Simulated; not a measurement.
**Molecular dynamics, with input and output: C2H10OSi2 (part 2 of 3)**

Continued. System: C2H10OSi2. Method: RKS LDA/STO-3G. It belongs to a series of runs on one base structure; here: dynamics from the highest image of the converged band.

Geometry of the input (Å):
```
C  -2.1718  -0.7364  -0.9443
C  -0.8657  -0.3317  -0.2385
O  0.1883  -0.0770  -1.2389
Si 1.9027  -0.1972  -0.3574
Si 1.6559  0.9551  1.5771
H  -2.0331  -1.6735  -1.5065
H  -2.9667  -0.8884  -0.1962
H  -2.4910  0.0518  -1.6441
H  -0.5438  -1.1300  0.4714
H  -1.0122  0.6004  0.3544
H  0.8816  -1.1225  -1.2254
H  2.5634  0.8181  -1.1933
H  1.1114  2.2940  1.4201
H  0.8073  0.2776  2.5394
H  2.9517  1.1090  2.2114
```

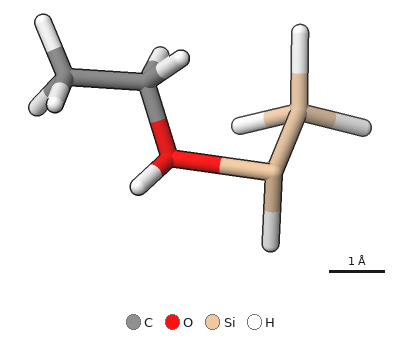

*The geometry at step 155 of the log (stick view, seen at a tilt).*

Output, continued:
```
md step   108: t =    54.00 fs  T =   255.6 K  F+E_penalty+E_count = -19698.45999311 eV  E_kin = 0.429503 eV  conserved = -19698.03049024 eV  (27 SCF iters)
md step   109: t =    54.50 fs  T =   260.2 K  F+E_penalty+E_count = -19698.46798523 eV  E_kin = 0.437248 eV  conserved = -19698.03073714 eV  (27 SCF iters)
md step   110: t =    55.00 fs  T =   269.7 K  F+E_penalty+E_count = -19698.48439801 eV  E_kin = 0.453235 eV  conserved = -19698.03116289 eV  (27 SCF iters)
md step   111: t =    55.50 fs  T =   280.3 K  F+E_penalty+E_count = -19698.50263485 eV  E_kin = 0.471005 eV  conserved = -19698.03163013 eV  (27 SCF iters)
md step   112: t =    56.00 fs  T =   287.7 K  F+E_penalty+E_count = -19698.51541237 eV  E_kin = 0.483409 eV  conserved = -19698.03200344 eV  (27 SCF iters)
md step   113: t =    56.50 fs  T =   288.4 K  F+E_penalty+E_count = -19698.51688294 eV  E_kin = 0.484694 eV  conserved = -19698.03218923 eV  (27 SCF iters)
md step   114: t =    57.00 fs  T =   280.9 K  F+E_penalty+E_count = -19698.50412703 eV  E_kin = 0.471974 eV  conserved = -19698.03215265 eV  (27 SCF iters)
md step   115: t =    57.50 fs  T =   265.3 K  F+E_penalty+E_count = -19698.47775297 eV  E_kin = 0.445847 eV  conserved = -19698.03190639 eV  (27 SCF iters)
md step   116: t =    58.00 fs  T =   244.1 K  F+E_penalty+E_count = -19698.44170826 eV  E_kin = 0.410207 eV  conserved = -19698.03150170 eV  (27 SCF iters)
md step   117: t =    58.50 fs  T =   221.0 K  F+E_penalty+E_count = -19698.40244898 eV  E_kin = 0.371422 eV  conserved = -19698.03102688 eV  (27 SCF iters)
md step   118: t =    59.00 fs  T =   200.5 K  F+E_penalty+E_count = -19698.36746813 eV  E_kin = 0.336851 eV  conserved = -19698.03061712 eV  (27 SCF iters)
md step   119: t =    59.50 fs  T =   186.1 K  F+E_penalty+E_count = -19698.34315092 eV  E_kin = 0.312729 eV  conserved = -19698.03042195 eV  (27 SCF iters)
md step   120: t =    60.00 fs  T =   179.7 K  F+E_penalty+E_count = -19698.33248589 eV  E_kin = 0.301962 eV  conserved = -19698.03052395 eV  (27 SCF iters)
md step   121: t =    60.50 fs  T =   180.3 K  F+E_penalty+E_count = -19698.33383365 eV  E_kin = 0.302960 eV  conserved = -19698.03087401 eV  (27 SCF iters)
md step   122: t =    61.00 fs  T =   184.7 K  F+E_penalty+E_count = -19698.34171698 eV  E_kin = 0.310414 eV  conserved = -19698.03130342 eV  (27 SCF iters)
md step   123: t =    61.50 fs  T =   189.1 K  F+E_penalty+E_count = -19698.34934162 eV  E_kin = 0.317707 eV  conserved = -19698.03163466 eV  (28 SCF iters)
md step   124: t =    62.00 fs  T =   190.2 K  F+E_penalty+E_count = -19698.35133399 eV  E_kin = 0.319564 eV  conserved = -19698.03176951 eV  (28 SCF iters)
md step   125: t =    62.50 fs  T =   186.6 K  F+E_penalty+E_count = -19698.34533546 eV  E_kin = 0.313627 eV  conserved = -19698.03170893 eV  (24 SCF iters)
md step   126: t =    63.00 fs  T =   178.9 K  F+E_penalty+E_count = -19698.33210110 eV  E_kin = 0.300587 eV  conserved = -19698.03151393 eV  (27 SCF iters)
md step   127: t =    63.50 fs  T =   168.6 K  F+E_penalty+E_count = -19698.31463228 eV  E_kin = 0.283375 eV  conserved = -19698.03125705 eV  (27 SCF iters)
md step   128: t =    64.00 fs  T =   158.3 K  F+E_penalty+E_count = -19698.29705981 eV  E_kin = 0.266066 eV  conserved = -19698.03099398 eV  (27 SCF iters)
md step   129: t =    64.50 fs  T =   150.5 K  F+E_penalty+E_count = -19698.28371140 eV  E_kin = 0.252947 eV  conserved = -19698.03076395 eV  (27 SCF iters)
md step   130: t =    65.00 fs  T =   147.5 K  F+E_penalty+E_count = -19698.27841562 eV  E_kin = 0.247814 eV  conserved = -19698.03060120 eV  (27 SCF iters)
md step   131: t =    65.50 fs  T =   150.8 K  F+E_penalty+E_count = -19698.28389443 eV  E_kin = 0.253349 eV  conserved = -19698.03054557 eV  (27 SCF iters)
md step   132: t =    66.00 fs  T =   161.0 K  F+E_penalty+E_count = -19698.30112219 eV  E_kin = 0.270487 eV  conserved = -19698.03063533 eV  (27 SCF iters)
md step   133: t =    66.50 fs  T =   177.3 K  F+E_penalty+E_count = -19698.32877135 eV  E_kin = 0.297892 eV  conserved = -19698.03087953 eV  (27 SCF iters)
md step   134: t =    67.00 fs  T =   197.5 K  F+E_penalty+E_count = -19698.36314117 eV  E_kin = 0.331914 eV  conserved = -19698.03122729 eV  (27 SCF iters)
md step   135: t =    67.50 fs  T =   218.7 K  F+E_penalty+E_count = -19698.39899454 eV  E_kin = 0.367432 eV  conserved = -19698.03156238 eV  (27 SCF iters)
md step   136: t =    68.00 fs  T =   237.8 K  F+E_penalty+E_count = -19698.43132916 eV  E_kin = 0.399580 eV  conserved = -19698.03174893 eV  (27 SCF iters)
md step   137: t =    68.50 fs  T =   253.3 K  F+E_penalty+E_count = -19698.45737806 eV  E_kin = 0.425663 eV  conserved = -19698.03171539 eV  (27 SCF iters)
md step   138: t =    69.00 fs  T =   265.5 K  F+E_penalty+E_count = -19698.47759629 eV  E_kin = 0.446073 eV  conserved = -19698.03152330 eV  (27 SCF iters)
md step   139: t =    69.50 fs  T =   275.7 K  F+E_penalty+E_count = -19698.49468565 eV  E_kin = 0.463341 eV  conserved = -19698.03134511 eV  (27 SCF iters)
md step   140: t =    70.00 fs  T =   285.5 K  F+E_penalty+E_count = -19698.51104852 eV  E_kin = 0.479709 eV  conserved = -19698.03133938 eV  (27 SCF iters)
md step   141: t =    70.50 fs  T =   294.6 K  F+E_penalty+E_count = -19698.52650115 eV  E_kin = 0.494980 eV  conserved = -19698.03152095 eV  (27 SCF iters)
md step   142: t =    71.00 fs  T =   301.3 K  F+E_penalty+E_count = -19698.53809081 eV  E_kin = 0.506339 eV  conserved = -19698.03175198 eV  (27 SCF iters)
md step   143: t =    71.50 fs  T =   303.7 K  F+E_penalty+E_count = -19698.54214808 eV  E_kin = 0.510292 eV  conserved = -19698.03185658 eV  (24 SCF iters)
md step   144: t =    72.00 fs  T =   300.6 K  F+E_penalty+E_count = -19698.53693648 eV  E_kin = 0.505193 eV  conserved = -19698.03174387 eV  (27 SCF iters)
md step   145: t =    72.50 fs  T =   293.2 K  F+E_penalty+E_count = -19698.52408315 eV  E_kin = 0.492637 eV  conserved = -19698.03144627 eV  (26 SCF iters)
md step   146: t =    73.00 fs  T =   283.9 K  F+E_penalty+E_count = -19698.50815403 eV  E_kin = 0.477076 eV  conserved = -19698.03107789 eV  (27 SCF iters)
md step   147: t =    73.50 fs  T =   276.2 K  F+E_penalty+E_count = -19698.49492371 eV  E_kin = 0.464153 eV  conserved = -19698.03077057 eV  (27 SCF iters)
md step   148: t =    74.00 fs  T =   273.0 K  F+E_penalty+E_count = -19698.48930363 eV  E_kin = 0.458676 eV  conserved = -19698.03062736 eV  (26 SCF iters)
md step   149: t =    74.50 fs  T =   275.5 K  F+E_penalty+E_count = -19698.49369136 eV  E_kin = 0.462994 eV  conserved = -19698.03069784 eV  (26 SCF iters)
md step   150: t =    75.00 fs  T =   283.4 K  F+E_penalty+E_count = -19698.50714358 eV  E_kin = 0.476170 eV  conserved = -19698.03097408 eV  (26 SCF iters)
md step   151: t =    75.50 fs  T =   294.0 K  F+E_penalty+E_count = -19698.52547407 eV  E_kin = 0.494079 eV  conserved = -19698.03139502 eV  (27 SCF iters)
md step   152: t =    76.00 fs  T =   303.7 K  F+E_penalty+E_count = -19698.54221601 eV  E_kin = 0.510359 eV  conserved = -19698.03185664 eV  (27 SCF iters)
md step   153: t =    76.50 fs  T =   308.3 K  F+E_penalty+E_count = -19698.55028892 eV  E_kin = 0.518063 eV  conserved = -19698.03222637 eV  (27 SCF iters)
md step   154: t =    77.00 fs  T =   304.5 K  F+E_penalty+E_count = -19698.54411560 eV  E_kin = 0.511749 eV  conserved = -19698.03236679 eV  (27 SCF iters)
md step   155: t =    77.50 fs  T =   291.4 K  F+E_penalty+E_count = -19698.52177442 eV  E_kin = 0.489599 eV  conserved = -19698.03217569 eV  (26 SCF iters)
md step   156: t =    78.00 fs  T =   270.7 K  F+E_penalty+E_count = -19698.48653286 eV  E_kin = 0.454890 eV  conserved = -19698.03164258 eV  (26 SCF iters)
md step   157: t =    78.50 fs  T =   247.6 K  F+E_penalty+E_count = -19698.44690259 eV  E_kin = 0.416005 eV  conserved = -19698.03089767 eV  (27 SCF iters)
md step   158: t =    79.00 fs  T =   228.7 K  F+E_penalty+E_count = -19698.41450217 eV  E_kin = 0.384288 eV  conserved = -19698.03021378 eV  (27 SCF iters)
md step   159: t =    79.50 fs  T =   220.1 K  F+E_penalty+E_count = -19698.39981794 eV  E_kin = 0.369909 eV  conserved = -19698.02990893 eV  (27 SCF iters)
md step   160: t =    80.00 fs  T =   224.5 K  F+E_penalty+E_count = -19698.40738332 eV  E_kin = 0.377210 eV  conserved = -19698.03017338 eV  (27 SCF iters)
md step   161: t =    80.50 fs  T =   239.3 K  F+E_penalty+E_count = -19698.43296423 eV  E_kin = 0.402035 eV  conserved = -19698.03092930 eV  (23 SCF iters)
md step   162: t =    81.00 fs  T =   257.6 K  F+E_penalty+E_count = -19698.46478124 eV  E_kin = 0.432933 eV  conserved = -19698.03184799 eV  (27 SCF iters)
md step   163: t =    81.50 fs  T =   271.3 K  F+E_penalty+E_count = -19698.48846623 eV  E_kin = 0.455930 eV  conserved = -19698.03253616 eV  (26 SCF iters)
md step   164: t =    82.00 fs  T =   273.9 K  F+E_penalty+E_count = -19698.49305220 eV  E_kin = 0.460310 eV  conserved = -19698.03274247 eV  (27 SCF iters)
md step   165: t =    82.50 fs  T =   263.3 K  F+E_penalty+E_count = -19698.47490833 eV  E_kin = 0.442461 eV  conserved = -19698.03244780 eV  (27 SCF iters)
md step   166: t =    83.00 fs  T =   241.8 K  F+E_penalty+E_count = -19698.43819125 eV  E_kin = 0.406376 eV  conserved = -19698.03181574 eV  (27 SCF iters)
md step   167: t =    83.50 fs  T =   215.0 K  F+E_penalty+E_count = -19698.39244136 eV  E_kin = 0.361357 eV  conserved = -19698.03108401 eV  (27 SCF iters)
md step   168: t =    84.00 fs  T =   189.5 K  F+E_penalty+E_count = -19698.34894446 eV  E_kin = 0.318478 eV  conserved = -19698.03046599 eV  (27 SCF iters)
md step   169: t =    84.50 fs  T =   170.9 K  F+E_penalty+E_count = -19698.31735121 eV  E_kin = 0.287247 eV  conserved = -19698.03010400 eV  (27 SCF iters)
md step   170: t =    85.00 fs  T =   162.7 K  F+E_penalty+E_count = -19698.30337587 eV  E_kin = 0.273321 eV  conserved = -19698.03005494 eV  (20 SCF iters)
md step   171: t =    85.50 fs  T =   165.2 K  F+E_penalty+E_count = -19698.30783264 eV  E_kin = 0.277533 eV  conserved = -19698.03029916 eV  (27 SCF iters)
md step   172: t =    86.00 fs  T =   176.3 K  F+E_penalty+E_count = -19698.32692233 eV  E_kin = 0.296168 eV  conserved = -19698.03075437 eV  (27 SCF iters)
md step   173: t =    86.50 fs  T =   191.8 K  F+E_penalty+E_count = -19698.35355296 eV  E_kin = 0.322260 eV  conserved = -19698.03129307 eV  (27 SCF iters)
md step   174: t =    87.00 fs  T =   206.9 K  F+E_penalty+E_count = -19698.37940094 eV  E_kin = 0.347636 eV  conserved = -19698.03176464 eV  (27 SCF iters)
md step   175: t =    87.50 fs  T =   217.4 K  F+E_penalty+E_count = -19698.39731284 eV  E_kin = 0.365281 eV  conserved = -19698.03203138 eV  (27 SCF iters)
md step   176: t =    88.00 fs  T =   221.1 K  F+E_penalty+E_count = -19698.40345977 eV  E_kin = 0.371449 eV  conserved = -19698.03201106 eV  (27 SCF iters)
md step   177: t =    88.50 fs  T =   218.3 K  F+E_penalty+E_count = -19698.39853336 eV  E_kin = 0.366808 eV  conserved = -19698.03172572 eV  (27 SCF iters)
md step   178: t =    89.00 fs  T =   211.9 K  F+E_penalty+E_count = -19698.38733492 eV  E_kin = 0.356029 eV  conserved = -19698.03130591 eV  (27 SCF iters)
md step   179: t =    89.50 fs  T =   205.7 K  F+E_penalty+E_count = -19698.37667610 eV  E_kin = 0.345729 eV  conserved = -19698.03094678 eV  (24 SCF iters)
md step   180: t =    90.00 fs  T =   203.2 K  F+E_penalty+E_count = -19698.37233301 eV  E_kin = 0.341520 eV  conserved = -19698.03081325 eV  (27 SCF iters)
md step   181: t =    90.50 fs  T =   205.7 K  F+E_penalty+E_count = -19698.37652164 eV  E_kin = 0.345579 eV  conserved = -19698.03094301 eV  (27 SCF iters)
md step   182: t =    91.00 fs  T =   211.9 K  F+E_penalty+E_count = -19698.38731747 eV  E_kin = 0.356092 eV  conserved = -19698.03122555 eV  (27 SCF iters)
md step   183: t =    91.50 fs  T =   219.5 K  F+E_penalty+E_count = -19698.40032137 eV  E_kin = 0.368840 eV  conserved = -19698.03148112 eV  (27 SCF iters)
md step   184: t =    92.00 fs  T =   226.0 K  F+E_penalty+E_count = -19698.41137426 eV  E_kin = 0.379790 eV  conserved = -19698.03158420 eV  (27 SCF iters)
md step   185: t =    92.50 fs  T =   230.3 K  F+E_penalty+E_count = -19698.41852422 eV  E_kin = 0.387000 eV  conserved = -19698.03152460 eV  (27 SCF iters)
md step   186: t =    93.00 fs  T =   232.7 K  F+E_penalty+E_count = -19698.42231380 eV  E_kin = 0.390941 eV  conserved = -19698.03137291 eV  (27 SCF iters)
md step   187: t =    93.50 fs  T =   234.2 K  F+E_penalty+E_count = -19698.42478717 eV  E_kin = 0.393572 eV  conserved = -19698.03121511 eV  (27 SCF iters)
md step   188: t =    94.00 fs  T =   236.3 K  F+E_penalty+E_count = -19698.42817292 eV  E_kin = 0.397062 eV  conserved = -19698.03111142 eV  (27 SCF iters)
md step   189: t =    94.50 fs  T =   239.7 K  F+E_penalty+E_count = -19698.43391304 eV  E_kin = 0.402826 eV  conserved = -19698.03108721 eV  (27 SCF iters)
md step   190: t =    95.00 fs  T =   244.6 K  F+E_penalty+E_count = -19698.44221568 eV  E_kin = 0.411073 eV  conserved = -19698.03114239 eV  (27 SCF iters)
md step   191: t =    95.50 fs  T =   250.4 K  F+E_penalty+E_count = -19698.45204157 eV  E_kin = 0.420784 eV  conserved = -19698.03125759 eV  (27 SCF iters)
md step   192: t =    96.00 fs  T =   255.9 K  F+E_penalty+E_count = -19698.46142590 eV  E_kin = 0.430027 eV  conserved = -19698.03139915 eV  (27 SCF iters)
md step   193: t =    96.50 fs  T =   259.8 K  F+E_penalty+E_count = -19698.46806319 eV  E_kin = 0.436543 eV  conserved = -19698.03152044 eV  (27 SCF iters)
md step   194: t =    97.00 fs  T =   261.0 K  F+E_penalty+E_count = -19698.47007433 eV  E_kin = 0.438503 eV  conserved = -19698.03157113 eV  (27 SCF iters)
md step   195: t =    97.50 fs  T =   259.0 K  F+E_penalty+E_count = -19698.46679392 eV  E_kin = 0.435277 eV  conserved = -19698.03151670 eV  (27 SCF iters)
md step   196: t =    98.00 fs  T =   254.7 K  F+E_penalty+E_count = -19698.45931945 eV  E_kin = 0.427970 eV  conserved = -19698.03134947 eV  (27 SCF iters)
md step   197: t =    98.50 fs  T =   249.6 K  F+E_penalty+E_count = -19698.45057506 eV  E_kin = 0.419469 eV  conserved = -19698.03110562 eV  (24 SCF iters)
md step   198: t =    99.00 fs  T =   246.3 K  F+E_penalty+E_count = -19698.44467600 eV  E_kin = 0.413810 eV  conserved = -19698.03086634 eV  (27 SCF iters)
md step   199: t =    99.50 fs  T =   246.9 K  F+E_penalty+E_count = -19698.44558365 eV  E_kin = 0.414839 eV  conserved = -19698.03074479 eV  (27 SCF iters)
these checks for a lower state are left out or cut short: starts, cluster_reference, orbital_swaps, neighbouring_geometries, increment
611 factors; integrals over basis functions are off by at most 4.0e-5 eV
mean field -19698.45529940 eV, -723.9048801603 hartree, gradient 8.6e-6 eV, S^2 0.000000; 0 other end points of the search recorded, 0 dependent functions left out
the calculation of the forces begins
reference -19698.45532542 eV, -723.9048811165 hartree; 29, 29 occupied and 14, 14 virtual orbitals, 611 factors
611 factors; integrals over basis functions are off by at most 4.0e-5 eV
mean field evaluation 1600: about -19698.5305 eV, gradient 4.0e0 eV
mean field -19698.45529940 eV, -723.9048801603 hartree, gradient 8.6e-6 eV, S^2 0.000000; 1 other end points of the search recorded, 0 dependent functions left out
the calculation of the forces begins
reference -19698.45532542 eV, -723.9048811165 hartree; 29, 29 occupied and 14, 14 virtual orbitals, 611 factors
md step   200: t =   100.00 fs  T =   252.6 K  F+E_penalty+E_count = -19698.45529940 eV  E_kin = 0.424449 eV  conserved = -19698.03085081 eV  (23 SCF iters)
```

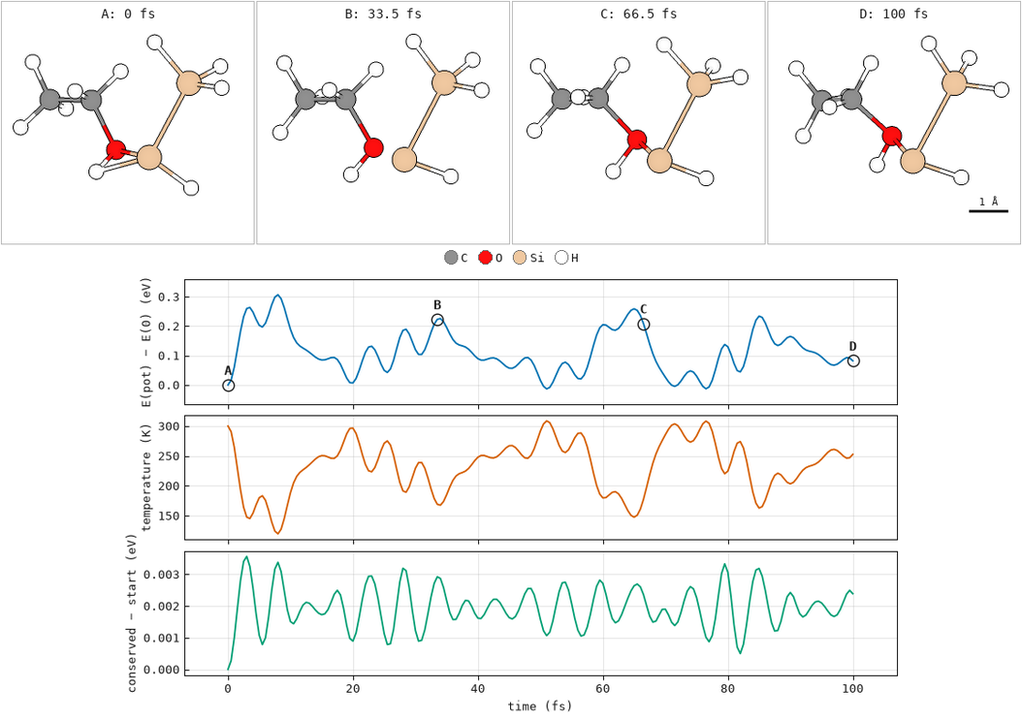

*Frames of the molecular dynamics (ball-and-stick, seen at a tilt) above the curves, on which the letters mark them.*

The trajectory kept here has 201 frames over 100 fs. The temperature starts at 300 K, ranges from 120 to 309 K and averages 239 K over the second half. The potential energy ends 0.082 eV above its first value. The conserved quantity stays within 0.0036 eV. After an unweighted best fit of the last frame on the first, the root-mean-square displacement is 0.50 Å, and H11 has moved furthest (1.09 Å).

```
Total energy: -19698.45532542 eV, -723.9048811165 hartree
Atom 0 at    -2.072390    -0.622954    -1.006947 Å, force    -0.623289     1.086474     0.976091 eV/Å
Atom 1 at    -0.820519    -0.568711    -0.146158 Å, force    -1.211548     1.310395    -0.169567 eV/Å
Atom 2 at     0.207770     0.128273    -0.902246 Å, force     0.604797     0.528453    -1.016309 eV/Å
Atom 3 at     1.981023    -0.388655    -0.380513 Å, force     0.209491     1.586835     0.650137 eV/Å
Atom 4 at     1.535666     1.035099     1.433472 Å, force     1.627247    -0.464958     0.601316 eV/Å
Atom 5 at    -1.901591    -1.244792    -1.861399 Å, force    -0.078857    -1.026415    -0.994306 eV/Å
Atom 6 at    -2.957035    -0.928957    -0.428966 Å, force     0.119061    -0.503435    -0.011357 eV/Å
Atom 7 at    -2.316581     0.387304    -1.359032 Å, force     0.129812     0.283816    -0.133756 eV/Å
Atom 8 at    -0.458178    -1.527868     0.155419 Å, force     0.600784    -1.875124     0.447068 eV/Å
Atom 9 at    -0.960329     0.042410     0.761242 Å, force    -0.088984     0.166689     0.322383 eV/Å
Atom 10 at     0.047076    -0.146530    -1.877784 Å, force    -0.045877    -0.105361     0.027980 eV/Å
Atom 11 at     2.442822     0.915523    -1.041204 Å, force    -0.123261    -0.801321    -0.060716 eV/Å
Atom 12 at     0.581469     2.122401     1.279375 Å, force     0.051694     0.070901    -0.184005 eV/Å
Atom 13 at     1.092009     0.391545     2.663847 Å, force    -0.127040    -0.036537    -0.077800 eV/Å
Atom 14 at     2.833221     1.646300     1.887221 Å, force    -1.044032    -0.220412    -0.377158 eV/Å
Dipole moment:    -0.987289    -0.358038    -0.648974 e Å
```

Trajectory as extended XYZ (Å, eV, eV/Å), 14 of the 201 frames kept, from step=0 to step=200:
```
15
Properties=species:S:1:pos:R:3:forces:R:3 step=0 time_fs=0.0 energy=-19698.53735 temperature=300.0
C    -2.1718   -0.7364   -0.9443   -0.0028  -0.0002  -0.0013
C    -0.8657   -0.3317   -0.2385    0.0019  -0.0009   0.0193
O     0.1883   -0.0770   -1.2390    0.0009   0.0096  -0.0209
Si    1.9027   -0.1972   -0.3574    0.0041  -0.0062   0.0122
Si    1.6559    0.9551    1.5771   -0.0012   0.0038  -0.0064
H    -2.0331   -1.6735   -1.5065   -0.0017   0.0001  -0.0005
H    -2.9667   -0.8884   -0.1962   -0.0022   0.0013  -0.0016
H    -2.4910    0.0518   -1.6441    0.0007   0.0014  -0.0003
H    -0.5438   -1.1300    0.4714    0.0016   0.0003  -0.0042
H    -1.0122    0.6004    0.3544   -0.0018  -0.0036   0.0012
H     0.8816   -1.1225   -1.2254    0.0012  -0.0052   0.0016
H     2.5634    0.8181   -1.1933   -0.0016   0.0011   0.0014
H     1.1114    2.2940    1.4201   -0.0023  -0.0017   0.0007
H     0.8073    0.2776    2.5394    0.0022  -0.0024   0.0000
H     2.9517    1.1090    2.2114    0.0010   0.0025  -0.0012
```

Run time: the LDA/STO-3G dynamics run behind this (15 atoms in its input) took 6.5 min on one thread of Arm Neoverse V2, with a peak memory of 0.098 GiB. Command: `dft run input.yaml --threads 1 --pin off --max-ram 2048MiB --backend cpu --events-out ev --progress --plain --runs-dir out`. The host was shared, and the program was a development build.
